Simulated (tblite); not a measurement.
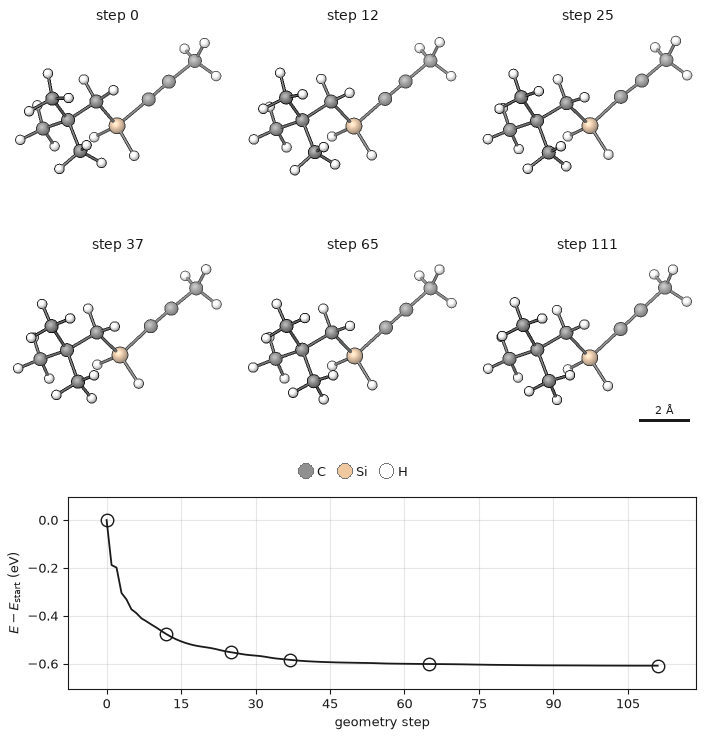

Frames of a relaxation of C8H16Si, marked on the history of the run. The picture is a ball-and-stick view, seen from a free direction.

These are results of GFN2-xTB geometry optimisation, gas phase (tblite 0.8.0), not measurements. 

What happens along the run?

After 111 geometry steps the energy has fallen by 0.608 eV. The atom that moves furthest after the best rigid fit is an H atom (0.70 Å). Largest moves by element: H 0.70 Å, Si 0.18 Å, C 0.17 Å. Near-neighbour distances that change, for instance: C–Si 1.839 → 1.907 Å, C–H 1.137 → 1.094 Å, C–C 1.489 → 1.447 Å, C–H 1.118 → 1.088 Å. Bond angles that change, for instance: Si–C–H 114.9° → 107.7°, H–C–H 113.2° → 108.3°, Si–C–C 113.7° → 118.3°. Groups turn about C–C by about 35°. The run took 0.9 s on 1 thread of Arm Neoverse V2, on a shared host. From step 0 to 12: an H atom moves most (0.16 Å), energy −0.476 eV. From step 12 to 25: H atoms move most (0.19 Å), energy −0.076 eV. From step 25 to 37: H atoms move most (0.22 Å), energy −0.032 eV. From step 37 to 65: an H atom moves most (0.21 Å), energy −0.017 eV. From step 65 to 111: an H atom moves most (0.17 Å), energy −0.007 eV.

| step | E − E(0), eV |
| --- | --- |
| 0 | 0.0000 |
| 1 | -0.1879 |
| 2 | -0.1985 |
| 3 | -0.3044 |
| 4 | -0.3314 |
| 5 | -0.3727 |
| 6 | -0.3888 |
| 7 | -0.4101 |
| 8 | -0.4227 |
| 9 | -0.4360 |
| 10 | -0.4487 |
| 15 | -0.5065 |
| 21 | -0.5345 |
| 26 | -0.5551 |
| 31 | -0.5681 |
| 37 | -0.5839 |
| 42 | -0.5912 |
| 47 | -0.5948 |
| 53 | -0.5970 |
| 58 | -0.5996 |
| 63 | -0.6008 |
| 68 | -0.6016 |
| 74 | -0.6033 |
| 79 | -0.6048 |
| 84 | -0.6060 |
| 90 | -0.6068 |
| 95 | -0.6071 |
| 100 | -0.6077 |
| 106 | -0.6079 |
| 111 | -0.6081 |
